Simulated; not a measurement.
C$_{2}$H$_{5}$ClF: several calculations on one system

Part 1: Relaxation

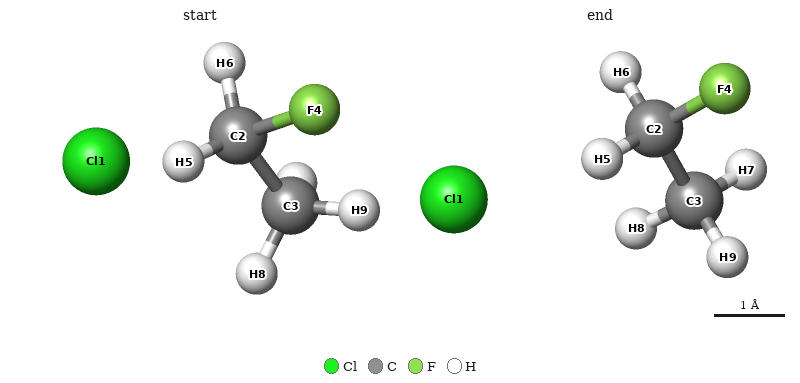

The structure of C2H5ClF (charge −1) (started from a transition state, displaced along its imaginary mode) before (left) and after (right) a relaxation, at one scale.

The picture is a ball-and-stick view, seen from a free direction.

All numbers below come from RKS PBE0-D4/def2-TZVPD.

Input file:
```yaml
crystal:
  periodic: [false, false, false]
  atoms:
    - {symbol: Cl, position_ang: [-2.318561, -0.131507, -0.791464]}
    - {symbol: C, position_ang: [-0.128555, -0.435125, 0.490027]}
    - {symbol: C, position_ang: [0.511610, 0.549770, -0.465006]}
    - {symbol: F, position_ang: [1.091076, -0.800721, 1.406990]}
    - {symbol: H, position_ang: [-0.353532, -1.487925, 0.129648]}
    - {symbol: H, position_ang: [-0.838292, -0.043746, 1.291995]}
    - {symbol: H, position_ang: [0.039651, 1.527527, -0.415572]}
    - {symbol: H, position_ang: [0.453504, 0.208864, -1.497993]}
    - {symbol: H, position_ang: [1.543199, 0.612763, -0.148625]}
basis:
  gaussian: {orbitals: def2-TZVPD}
total_charge: -1
hamiltonian: {xc: pbe0, dispersion: d4}
relax: {f_tol: 0.005, max_steps: 200}
```

Command:
```bash
dft run in.yaml --threads 4 --pin off --events-out ev --progress --plain --max-ram 9574MiB
```

> Summarise the run.

The largest move after the best rigid fit is that of H8, 0.90 Å. Largest moves by element: H 0.90 Å, Cl 0.81 Å, F 0.37 Å, C 0.27 Å. Near-neighbour distances that change, for instance: Cl1–C2 2.555 → 3.455 Å, C2–F4 1.569 → 1.412 Å, C2–H5 1.135 → 1.091 Å, C2–C3 1.514 → 1.498 Å. Among the angles between lasting bonds that change: F4–C2–H5 97.1° → 107.6°, C3–C2–F4 101.0° → 110.6°, F4–C2–H6 98.8° → 107.6°. Among other motions, groups turn about C2–C3 by about 60°. Over 19 accepted moves (20 points after the start) the energy falls by 81.2 kJ/mol. Largest force component: 1.9 eV/Å at the start, 0.0013 eV/Å at the end. The line search rejected the trial step at point 2 of the run, counted from 0. The run took 59 s on 4 threads of Arm Neoverse V1, with other jobs on the host.

Part 2: Relaxation

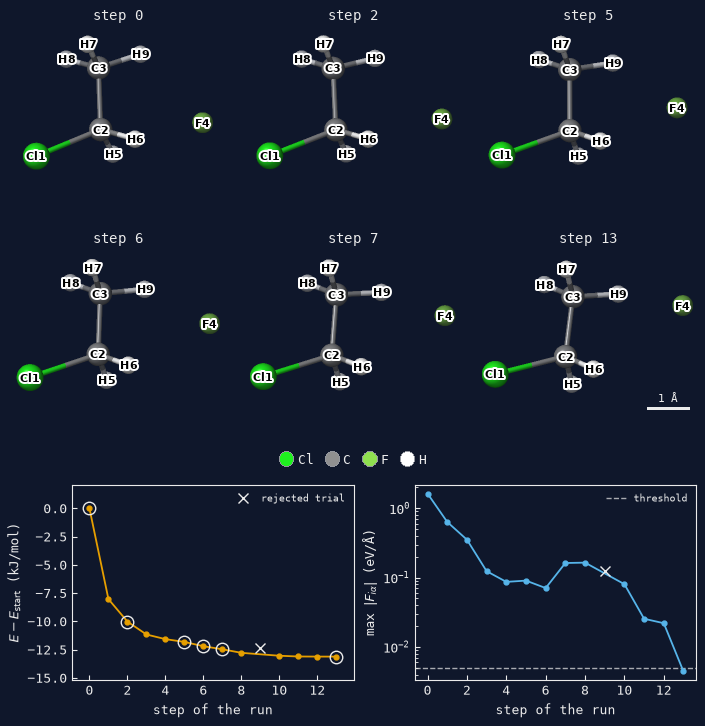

Frames of a relaxation of C2H5ClF (charge −1) (started from a transition state, displaced along its imaginary mode), marked on the history of the run. The picture is a ball-and-stick view, seen at a tilt.

Level of theory: RKS PBE0-D4/def2-TZVPD.

The input:
```yaml
crystal:
  periodic: [false, false, false]
  atoms:
    - {symbol: Cl, position_ang: [-2.222052, -0.213180, -0.607940]}
    - {symbol: C, position_ang: [-0.601251, -0.317257, 0.139791]}
    - {symbol: C, position_ang: [0.420655, 0.567448, -0.531480]}
    - {symbol: F, position_ang: [1.335542, -0.948856, 1.713793]}
    - {symbol: H, position_ang: [-0.271041, -1.379302, 0.148251]}
    - {symbol: H, position_ang: [-0.685668, -0.073364, 1.228128]}
    - {symbol: H, position_ang: [0.086023, 1.617467, -0.506057]}
    - {symbol: H, position_ang: [0.540029, 0.281087, -1.589149]}
    - {symbol: H, position_ang: [1.397862, 0.465858, 0.004663]}
basis:
  gaussian: {orbitals: def2-TZVPD}
total_charge: -1
hamiltonian: {xc: pbe0, dispersion: d4}
relax: {f_tol: 0.005, max_steps: 200}
```

Command:
```bash
dft run in.yaml --threads 4 --pin off --events-out ev --progress --plain --max-ram 9574MiB
```

Describe the path.

Over 12 accepted moves (13 points after the start) the energy falls by 13.1 kJ/mol. The largest force component goes from 1.6 to 0.0044 eV/Å. The line search rejected the trial step at point 9 of the run, counted from 0. The largest move after the best rigid fit is that of F4, 1.03 Å. Largest moves by element: F 1.03 Å, H 0.44 Å, Cl 0.29 Å, C 0.17 Å. Some distances before and after: Cl1–C2 1.788 → 1.845 Å, C2–H6 1.119 → 1.088 Å, C2–H5 1.112 → 1.088 Å, C3–H9 1.119 → 1.142 Å. Among the angles between lasting bonds that change: H5–C2–H6 102.9° → 108.9°, Cl1–C2–H5 109.1° → 104.3°, C2–C3–H9 109.0° → 104.2°. From step 0 to 2: F4 moves most (0.14 Å), energy −10.0 kJ/mol. From step 2 to 5: F4 moves most (0.27 Å), energy −1.80 kJ/mol. From step 5 to 6: F4 moves most (0.19 Å), energy −0.38 kJ/mol. From step 6 to 7: F4 moves most (0.20 Å), energy −0.27 kJ/mol. From step 7 to 13: F4 moves most (0.26 Å), energy −0.65 kJ/mol.

| step | E − E(0), kJ/mol | largest force component, eV/Å | note |
| --- | --- | --- | --- |
| 0 | 0.00 | 1.6274 |  |
| 1 | -8.02 | 0.6346 |  |
| 2 | -10.01 | 0.3522 |  |
| 3 | -11.15 | 0.1237 |  |
| 4 | -11.56 | 0.0868 |  |
| 5 | -11.81 | 0.0905 |  |
| 6 | -12.19 | 0.0707 |  |
| 7 | -12.46 | 0.1624 |  |
| 8 | -12.77 | 0.1645 |  |
| 9 | -12.36 | 0.1258 | rejected |
| 10 | -13.03 | 0.0804 |  |
| 11 | -13.10 | 0.0255 |  |
| 12 | -13.11 | 0.0220 |  |
| 13 | -13.11 | 0.0044 |  |

Limits of the set-up: the start holds two separate molecules, 2.2 Å apart at their closest, whose relative position is a soft coordinate.

Part 3: Reaction

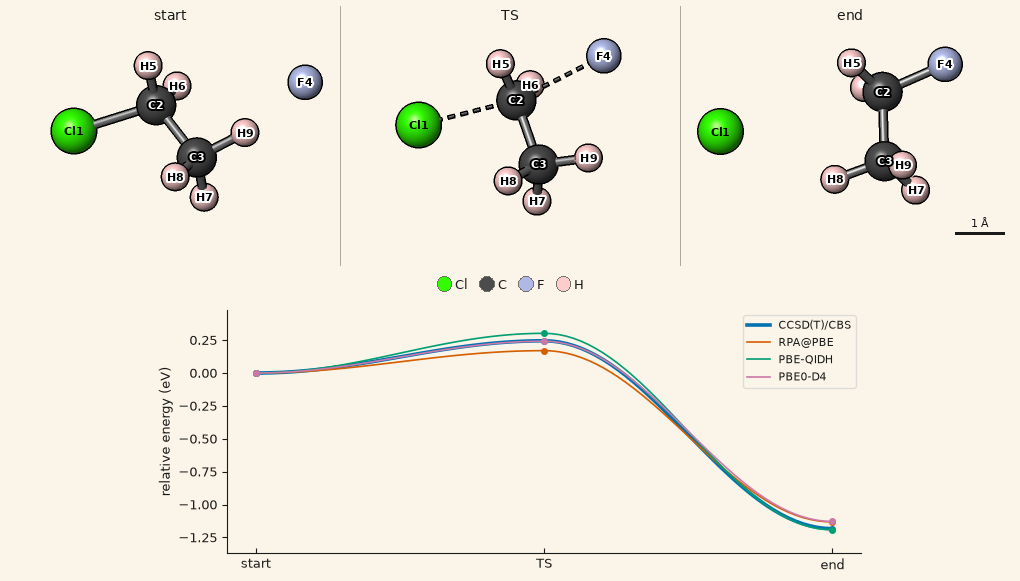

A reaction step of C2H5ClF (charge −1), with its energy diagram. Style: ball-and-stick. Shown at a tilt. Dashed sticks mark bonds that form or break.

Stationary points at PBE0-D4/def2-TZVPD, single-point energies with CCSD(T)/CBS, RPA@PBE, PBE-QIDH, PBE0-D4 (def2-TZVPPD where no basis is named). The energies are electronic, without zero-point or thermal terms, and both ends are the minima reached downhill from the saddle, with any fragments still in contact. CCSD(T)/CBS stands for a frozen-core estimate: MP2 correlation extrapolated from def2-TZVPPD and def2-QZVPPD, CCSD(T) minus MP2 from the smaller set.

What happens, and what does it cost?

Answer. Counted by bonded pieces, the start holds C₂H₅Cl + F and the end holds Cl + C₂H₅F. From the start over the saddle to the end, a bond forms: C2–F4 (3.27 → 2.07 → 1.41 Å). A bond breaks: Cl1–C2 (1.85 → 2.17 → 3.46 Å). The saddle has one imaginary mode, 419i cm⁻¹. With CCSD(T)/CBS the barrier is 0.24 eV from the start and 1.43 eV from the end, and the end lies 1.18 eV below the start.

| level | barrier from the start (eV) | barrier from the end (eV) | the end less the start (eV) |
| --- | --- | --- | --- |
| CCSD(T)/CBS | 0.24 | 1.43 | −1.18 |
| RPA@PBE | 0.17 | 1.30 | −1.13 |
| PBE-QIDH | 0.30 | 1.49 | −1.19 |
| PBE0-D4 | 0.24 | 1.37 | −1.13 |

Against CCSD(T)/CBS, PBE0-D4 comes closest on the barrier from the start (0.00 eV) and RPA@PBE misses most (−0.07 eV).

Part 4: Path

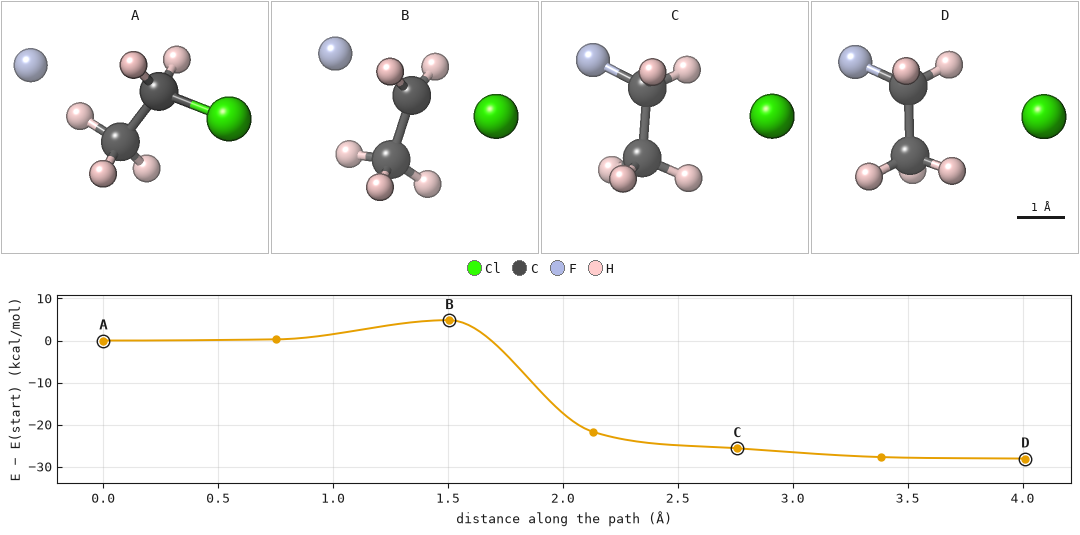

NEB run on C$_{2}$H$_{5}$ClF (charge −1). Images are numbered from 0 (start) to 6 (end). Frames A to D are images 0, 2, 4, 6. Style: ball-and-stick. Shown at a tilt.

Computed with RKS PBE0-D4/def2-SVPD.

Input file:
```yaml
crystal:
  periodic: [false, false, false]
  atoms:
    - {symbol: Cl, position_ang: [-2.325423, -0.070069, -0.852783]}
    - {symbol: C, position_ang: [-0.765174, -0.330615, 0.097327]}
    - {symbol: C, position_ang: [0.397555, 0.455435, -0.397706]}
    - {symbol: F, position_ang: [2.206498, -0.469486, 1.462715]}
    - {symbol: H, position_ang: [-0.590044, -1.402681, 0.037489]}
    - {symbol: H, position_ang: [-1.027890, -0.072767, 1.121085]}
    - {symbol: H, position_ang: [0.207053, 1.531155, -0.340239]}
    - {symbol: H, position_ang: [0.646483, 0.194426, -1.430502]}
    - {symbol: H, position_ang: [1.251042, 0.164505, 0.302614]}
basis:
  gaussian: {orbitals: def2-SVPD}
total_charge: -1
hamiltonian: {xc: pbe0, dispersion: d4}
neb:
  images: 5
  climbing: true
  max_iterations: 40
  initial_path: idpp
  final_atoms:
    - {symbol: Cl, position_ang: [-2.644228, -0.447470, -1.464367]}
    - {symbol: C, position_ang: [0.077823, -0.425219, 0.663740]}
    - {symbol: C, position_ang: [0.541152, 0.561005, -0.364606]}
    - {symbol: F, position_ang: [1.055328, -0.591357, 1.669197]}
    - {symbol: H, position_ang: [-0.110554, -1.404244, 0.221471]}
    - {symbol: H, position_ang: [-0.841368, -0.094229, 1.148673]}
    - {symbol: H, position_ang: [0.722227, 1.541889, 0.084338]}
    - {symbol: H, position_ang: [-0.259851, 0.639508, -1.107338]}
    - {symbol: H, position_ang: [1.459570, 0.220017, -0.851109]}
```

Launched with:
```bash
dft run in.yaml --threads 4 --pin off --events-out ev --progress --plain --max-ram 9574MiB
```

### Read off the barrier and say what moves.

Breaking: C–Cl (1.85 → 3.46 Å). Forming: C–F (3.27 → 1.41 Å). The highest point, image 2, lies 4.8 kcal/mol above the start and 32.9 kcal/mol above the end; the end is at −28.1 kcal/mol relative to the start. The band converged in 13 iterations. The largest component of the band force went from 2 to 0.03 eV/Å. The climbing image converged on the top of the path. The largest force component is 0.27 eV/Å at the start and 0.23 eV/Å at the end; unless such forces sit on atoms held in place, that end is no minimum, and the barrier measured from it can be far off.
